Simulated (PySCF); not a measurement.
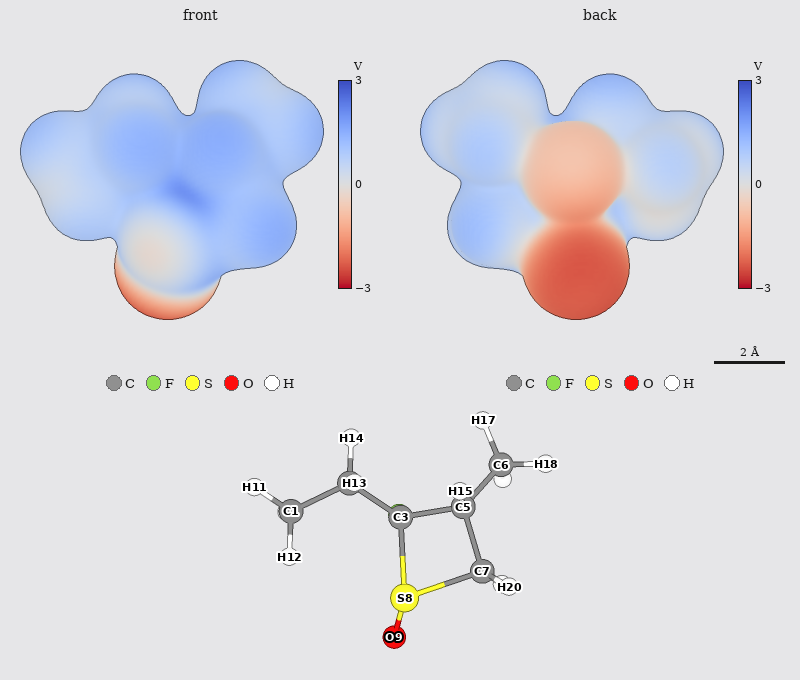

Figure 1: C₆H₁₁FOS. The electrostatic potential painted on the density surface at 0.004 e/bohr³, seen from the front and from behind; the colour scale runs from red (negative) to blue (positive). The bare structure is drawn below in the same view.

Geometry: GFN2-xTB.

Method: PBE0/pcSseg-1, SCF density, gas phase, non-relativistic in PySCF 2.14.0.

```xyz
20

C     2.7129   -0.0803   -0.4714
C     1.4733   -0.4817    0.3214
C     0.2166   -0.0314   -0.3905
F     0.0951   -0.6706   -1.5936
C    -1.1217   -0.0072    0.3654
C    -2.0184   -1.2177    0.1523
C    -1.6270    1.3043   -0.2343
S     0.0969    1.8516   -0.6889
O     0.1570    2.1661   -2.1071
H     2.6919   -0.5394   -1.4564
H     3.6154   -0.3991    0.0428
H     2.7434    1.0003   -0.5989
H     1.4922   -0.0217    1.3110
H     1.4438   -1.5676    0.4459
H    -0.9148    0.1197    1.4318
H    -2.1903   -1.3775   -0.9094
H    -1.5552   -2.1112    0.5646
H    -2.9765   -1.0624    0.6424
H    -2.1914    1.1578   -1.1516
H    -2.1484    1.9789    0.4374
```

> Where is the surface potential most negative and most positive?

The most negative region (about −2.3 V) lies over O9, the most positive (about +1.8 V) over C3, C5 and S8. O9 is a likely acceptor of a hydrogen bond.

> How polar is the molecule by this calculation?

Its dipole moment is 4.66 D.

Cost: the PBE0/pcSseg-1 NMR shielding run behind this (20 atoms in its input) took 1.7 min (wall time) on one thread of Intel Xeon at 2.7 GHz, with a peak memory of 1 GiB. The host was shared with other jobs.
